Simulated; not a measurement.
# 2H-MoSe₂ bilayer, 3R (AB): electron bands

2H-MoSe₂ bilayer, 3R (AB), with a = 3.283 Å in the plane. The bands below were computed with PBE (a plane-wave cutoff of 420 eV and 18 × 18 × 1 k-points). Zero is the top of the valence band.

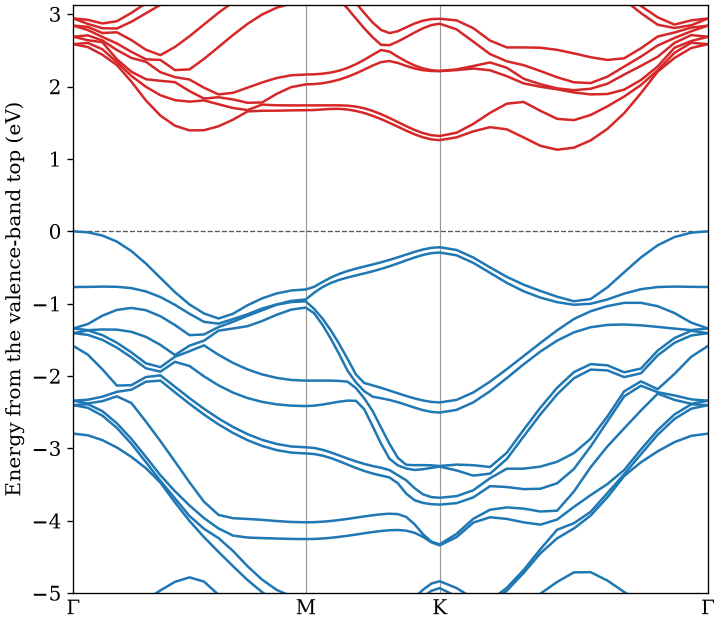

Along this path the valence-band top lies at Γ and the conduction-band bottom between K and Γ (about 44 % of the way from K). The gap between them is 1.13 eV and indirect; the smallest vertical gap is 1.48 eV, at K. Gaps from PBE tend to fall short of measured ones, often by a third or more. The run leaves out spin–orbit coupling, which splits some of these bands by up to a few tenths of an eV.

```
point  highest filled (eV)  lowest empty (eV)  difference (eV)
    Γ                 0.00               2.59             2.59
    M                −0.80               1.67             2.48
    K                −0.22               1.26             1.48
```

Cost of the run (SCF, bands and DOS, PBE-D4, MoSe2, 6 atoms, k-mesh 18×18×1, cutoff 420 eV): 23 s of wall time on 4 threads of Intel Xeon Platinum 8559C (Emerald Rapids), shared host.
